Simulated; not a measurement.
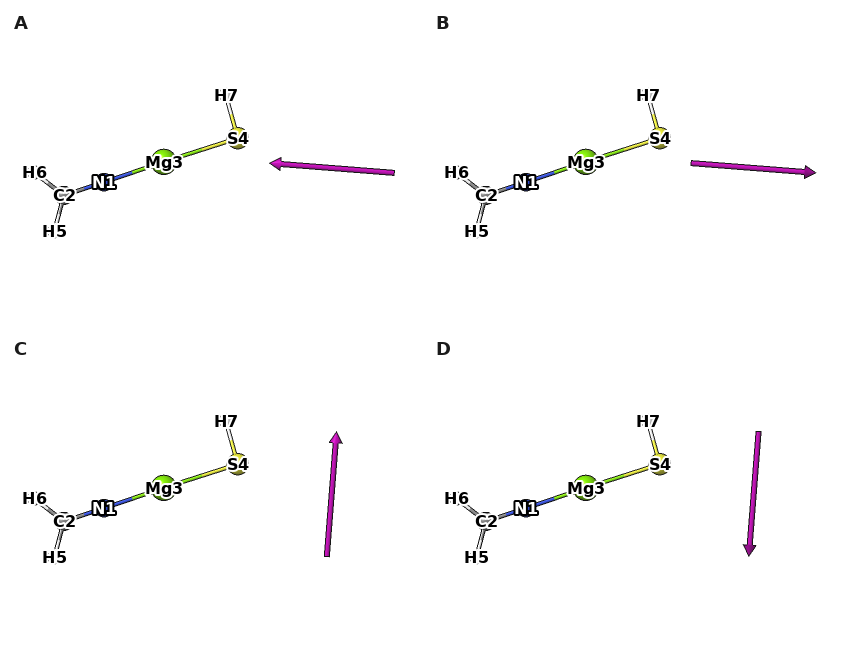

The same molecule four times, each with an arrow. The computed structure is the end point of a PBE0-D4/def2-TZVP optimisation. No frequency run is at hand to confirm it as a minimum. Level of theory: RKS PBE0-D4/def2-TZVP.

> Which arrow points along the dipole moment, from the negative to the positive end?

A. The dipole moment is 1.72 D; it points from the side of S4 to the side of H6 (the outermost atoms at the two ends).

Timing: the PBE0-D4/def2-TZVP run behind this (7 atoms in its input) took 21 s on 2 threads of Intel Xeon Platinum 8375C. The host was shared, and the program was a development build.
